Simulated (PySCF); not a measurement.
# C3H8Si: runs on many settings, part 2 of 2

PySCF 2.14.0. Atoms count from 0. Earlier steps stand in the parts before.

**6. Indirect couplings: PBE0/def2-TZVP in tetrahydrofuran**

Job settings and geometry (Å):

```
{"job": {"kind": "j", "xc": "PBE0", "basis": "def2-TZVP", "solvent": "tetrahydrofuran", "scf": {"level_shift": 0.1, "guess": "huckel"}}, "charge": 0, "multiplicity": 1}
C      1.873235     0.226504    -0.160933
Si     0.228712    -0.184486     0.676056
C     -1.207634    -0.812365    -0.367042
C     -1.346910     0.655621     0.079460
H      2.540420    -0.630481    -0.149926
H      1.723885     0.520126    -1.195458
H      2.378677     1.042407     0.347572
H      0.302322    -0.601499     2.069372
H     -1.931253    -1.498165     0.049855
H     -1.090761    -0.968543    -1.430553
H     -2.154153     0.859294     0.768256
H     -1.315343     1.390903    -0.712686
```

With the program's defaults for keys left out, this is: PBE0/def2-TZVP indirect spin-spin coupling, non-relativistic, IEF-PCM tetrahydrofuran.

The program printed:

```text
final grid: 88528 points
cycle   1  E = -407.5422926451  dE = -9.304e-01  |g| = 1.900e+00  |ddm| = 2.629e+00
cycle   2  E = -407.5636039977  dE = -2.131e-02  |g| = 1.703e+00  |ddm| = 2.282e+00
cycle   3  E = -408.3716532498  dE = -8.080e-01  |g| = 1.525e-01  |ddm| = 1.181e+00
cycle   4  E = -408.3767684380  dE = -5.115e-03  |g| = 8.975e-02  |ddm| = 2.301e-01
cycle   5  E = -408.3787789403  dE = -2.011e-03  |g| = 1.008e-02  |ddm| = 7.129e-02
cycle   6  E = -408.3788152028  dE = -3.626e-05  |g| = 3.697e-03  |ddm| = 2.503e-02
cycle   7  E = -408.3788197182  dE = -4.515e-06  |g| = 1.037e-03  |ddm| = 9.543e-03
cycle   8  E = -408.3788201969  dE = -4.787e-07  |g| = 2.364e-04  |ddm| = 4.090e-03
cycle   9  E = -408.3788202408  dE = -4.399e-08  |g| = 6.163e-05  |ddm| = 1.571e-03
cycle  10  E = -408.3788202455  dE = -4.662e-09  |g| = 1.654e-05  |ddm| = 5.618e-04
cycle  11  E = -408.3788202460  dE = -4.443e-10  |g| = 4.751e-06  |ddm| = 1.946e-04
level shift removed, Fock matrix diagonalised once more
converged SCF energy = -408.3788202460

Indirect spin-spin couplings (Hz)
  i      j    bonds     total        FC       PSO       DSO        SD
  0 C    1 Si   1    -52.621   -53.335     1.937    -0.071    -1.151
  0 C    2 C    2      0.477     0.512     0.012    -0.047         -
  0 C    3 C    2      0.479     0.513     0.012    -0.047         -
  0 C    4 H    1    117.174   114.782     1.795     0.597         -
  0 C    5 H    1    119.644   117.303     1.726     0.616         -
  0 C    6 H    1    117.337   114.948     1.793     0.596         -
  0 C    7 H    2     13.593    13.780     0.157    -0.343         -
  0 C    8 H    3      0.641     0.796     0.241    -0.396         -
  0 C    9 H    3      1.323     1.321     0.044    -0.042         -
  0 C   10 H    3      0.642     0.796     0.241    -0.396         -
  0 C   11 H    3      1.322     1.320     0.044    -0.042         -
  1 Si   2 C    1    -22.384   -24.474     1.354    -0.074     0.810
  1 Si   3 C    1    -22.340   -24.429     1.355    -0.074     0.808
  1 Si   4 H    2      8.097     7.932     0.220     0.129    -0.184
  1 Si   5 H    2      9.080     9.042     0.059     0.126    -0.146
  1 Si   6 H    2      8.035     7.872     0.218     0.130    -0.184
  1 Si   7 H    1   -206.400  -206.701     0.768    -0.258    -0.209
  1 Si   8 H    2      3.529     3.378    -0.254     0.225     0.181
  1 Si   9 H    2      3.549     3.396    -0.263     0.222     0.194
  1 Si  10 H    2      3.562     3.410    -0.253     0.224     0.180
  1 Si  11 H    2      3.539     3.387    -0.263     0.222     0.193
  2 C    3 C    1      6.389     6.610    -0.406     0.185         -
  2 C    4 H    3      0.511     0.603     0.115    -0.207         -
  2 C    5 H    3      0.414     0.376     0.046    -0.008         -
  2 C    6 H    3      6.193     6.369     0.229    -0.405         -
  2 C    7 H    2      1.925     2.007     0.290    -0.372         -
  2 C    8 H    1    142.113   140.049     1.292     0.772         -
  2 C    9 H    1    142.858   140.796     1.279     0.783         -
  2 C   10 H    2     -3.096    -3.222     0.389    -0.263         -
  2 C   11 H    2     -3.049    -3.174     0.381    -0.256         -
  3 C    4 H    3      6.176     6.353     0.229    -0.406         -
  3 C    5 H    3      0.369     0.332     0.047    -0.010         -
  3 C    6 H    3      0.545     0.636     0.114    -0.205         -
  3 C    7 H    2      1.916     1.998     0.290    -0.372         -
  3 C    8 H    2     -3.097    -3.222     0.389    -0.263         -
  3 C    9 H    2     -3.051    -3.176     0.381    -0.256         -
  3 C   10 H    1    142.016   139.950     1.293     0.773         -
  3 C   11 H    1    142.977   140.916     1.278     0.783         -
  4 H    5 H    2    -14.088   -14.091     2.620    -2.617         -
  4 H    6 H    2    -14.261   -14.281     2.661    -2.641         -
  4 H    7 H    3     -0.803    -0.537     0.472    -0.739         -
  4 H    8 H    4     -0.365    -0.030     0.794    -1.130         -
  4 H    9 H    4      0.208     0.324     0.295    -0.412         -
  4 H   10 H    4      0.492     0.986     1.159    -1.653         -
  4 H   11 H    4     -0.954    -0.610     0.905    -1.250         -
  5 H    6 H    2    -14.119   -14.123     2.618    -2.614         -
  5 H    7 H    3      6.659     7.589     1.553    -2.483         -
  5 H    8 H    4     -0.365    -0.028     0.976    -1.312         -
  5 H   10 H    4     -0.374    -0.036     0.979    -1.317         -
  6 H    7 H    3     -0.831    -0.559     0.483    -0.755         -
  6 H    8 H    4      0.500     0.993     1.159    -1.653         -
  6 H    9 H    4     -0.958    -0.616     0.901    -1.244         -
  6 H   10 H    4     -0.361    -0.027     0.793    -1.128         -
  6 H   11 H    4      0.211     0.324     0.287    -0.400         -
  7 H    8 H    3      1.989     2.124     0.351    -0.485         -
  7 H    9 H    3      0.320     1.142     1.546    -2.368         -
  7 H   10 H    3      2.006     2.140     0.349    -0.483         -
  7 H   11 H    3      0.316     1.138     1.546    -2.368         -
  8 H    9 H    2    -11.638   -11.635     2.736    -2.738         -
  8 H   10 H    3     12.729    12.551     0.313    -0.135         -
  8 H   11 H    3      6.673     7.134     2.006    -2.467         -
  9 H   10 H    3      6.698     7.159     2.008    -2.469         -
  9 H   11 H    3     12.375    12.191     0.277    -0.093         -
 10 H   11 H    2    -11.623   -11.620     2.737    -2.740         -
```

Wall time 18 s (1 thread of Arm Neoverse V1, shared host); peak memory 0.85 GiB.

The basis is not made for couplings: without tight functions at the nuclei these values are rough.

A choice of the couplings up to four bonds, sorted by the number of bonds, with means over like pairs; isotopes 13C, 1H, 29Si:

| pair | bonds | J (Hz) | Fermi contact (Hz) | dihedral (°) |
| --- | --- | --- | --- | --- |
| Si1–H7 | 1 | -206.4 | -206.7 | – |
| C2–H9 | 1 | 142.9 | 140.9 | – |
| C2–H8 | 1 | 142.1 | 140.0 | – |
| C0–H4 | 1 | 118.1 | 115.7 | – |
| C0–Si1 | 1 | -52.6 | -53.3 | – |
| Si1–C2 | 1 | -22.4 | -24.5 | – |
| C2–C3 | 1 | 6.4 | 6.6 | – |
| H4–H5 | 2 | -14.2 | -14.2 | – |
| C0–H7 | 2 | 13.6 | 13.8 | – |
| H8–H9 | 2 | -11.6 | -11.6 | – |
| Si1–H4 | 2 | 8.4 | 8.3 | – |
| Si1–H8 | 2 | 3.5 | 3.4 | – |
| Si1–H9 | 2 | 3.5 | 3.4 | – |
| C2–H10 | 2 | -3.1 | -3.2 | – |
| C2–H11 | 2 | -3.0 | -3.2 | – |
| C2–H7 | 2 | 1.9 | 2.0 | – |
| H8–H10 | 3 | 12.7 | 12.6 | 0 |
| H9–H11 | 3 | 12.4 | 12.2 | 0 |
| H8–H11 | 3 | 6.7 | 7.1 | -132 |
| C2–H4 | 3 | 2.4 | 2.4 | – |
| H7–H8 | 3 | 2.0 | 2.1 | -3 |
| H4–H7 | 3 | 1.7 | 2.2 | – |
| C0–H9 | 3 | 1.3 | 1.3 | 2 |

Means hide unlike values in this fixed geometry: C2–H4 from 0.4 to 6.2 Hz; H4–H7 from -0.8 to 6.7 Hz. They hold only if the pairs exchange fast.

The spin-dipole term was solved for some atoms only; pairs without it lack that part.

Shifts (PBE0/pcSseg-1, scaled to CDCl3 for protons on carbon, raw for the others) and these couplings together give the proton spectrum at 600 MHz below.

1H NMR δ 3.04 (sext, J = 1.8 Hz, 1H), 0.53 (m, 2H), 0.50 (m, 2H), 0.29 (d, J = 1.7 Hz, 3H).

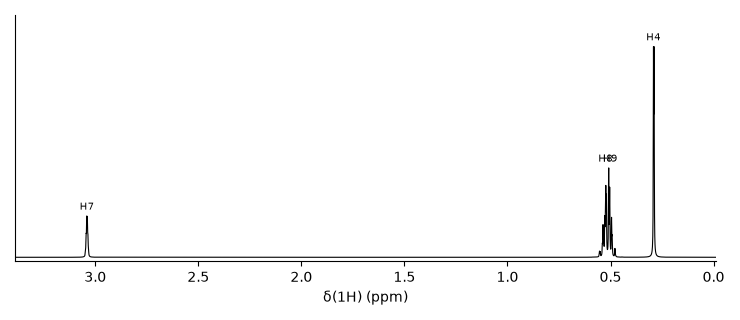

Simulated proton spectrum at 600 MHz, by exact diagonalisation of each spin system; lines 1.2 Hz wide, exchangeable protons uncoupled.

**7. Side by side: electronic excitations**

Excitations and ground-state properties, with basis size and wall time:

| run | lowest singlet (eV) | brightest (eV) | f | gap (eV) | α (Å³) | μ (D) | functions | time |
| --- | --- | --- | --- | --- | --- | --- | --- | --- |
| PBE0/def2-SVPD | 6.21 | 6.50 | 0.195 | 7.31 | 9.42 | 0.79 | 148 | 12 s |
| PBE0/aug-pcSseg-1 in methanol | 5.72 | 5.97 | 0.129 | 6.66 | 13.00 | 1.02 | 183 | 12 s |

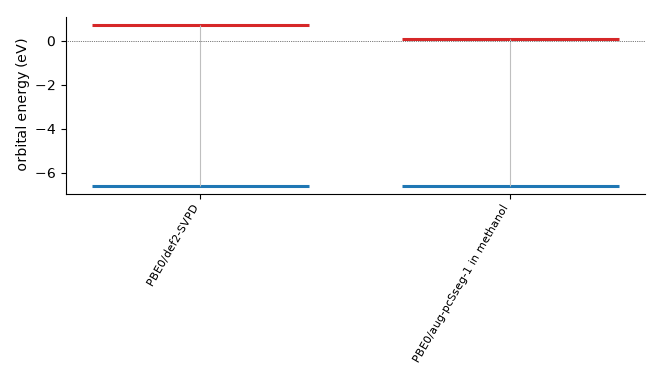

HOMO (blue) and LUMO (red) run by run.

**8. Results**

This closing draws on all 2 parts.

```
                                                                  quantity                                            value
   13C shifts against TMS (PBE0/pcSseg-1, means over atoms taken as alike)                                   -4.7, -7.8 ppm
    1H shifts against TMS (PBE0/pcSseg-1, means over atoms taken as alike)                       3.04, 0.45, 0.42, 0.20 ppm
                                   29Si shifts against TMS (PBE0/pcSseg-1)                                       -124.9 ppm
potential on the surface of density 0.002 e/bohr³, 1st and 99th percentile                               -0.66 V and 0.78 V
                                           lowest singlet (PBE0/def2-SVPD)                      6.21 eV (199 nm), f = 0.004
                                  brightest single state of those computed                      state 3, 6.50 eV, f = 0.195
                                                            lowest triplet                                          5.11 eV
                            largest coupling of the table (PBE0/def2-TZVP)                       1J(Si,H) Si1–H7, -206.4 Hz
                                               range of the lowest singlet                                  5.72 to 6.21 eV
                                             property runs in this session  5, of which 1 failed and 0 gave unsound results
```

In words: Single values in the summary come from the first sound run of each kind (PBE0/pcSseg-1; PBE0/def2-SVPD; PBE0/def2-TZVP), which need not be the best level. At PBE0/pcSseg-1: The widest tensor belongs to Si1: span 356 ppm, with a paramagnetic part of -408 ppm. The first singlet state (HOMO→LUMO 0.97) lies at 6.21 eV and is weak; of the 6 states computed, the strongest absorption comes from state 3 at 6.50 eV. The lowest triplet lies 1.10 eV below the lowest singlet (triplets in Tamm-Dancoff, singlets in full TDDFT). In the run at PBE0/def2-TZVP, the largest coupling of the table is Si1–H7, -206.4 Hz, of which the Fermi-contact term gives -206.7 Hz. Couplings across rotatable bonds belong to this one conformer; where others are populated, the observed values are averages. The lowest singlet runs from 5.72 eV (PBE0/aug-pcSseg-1 in methanol) to 6.21 eV (PBE0/def2-SVPD), while the orbital gap spans 6.66 to 7.31 eV. Some runs use the Tamm-Dancoff approximation and others full TDDFT, which shifts states apart from functional and basis. The lowest state need not be the same one in every run. Couplings from bases without tight functions are rough.
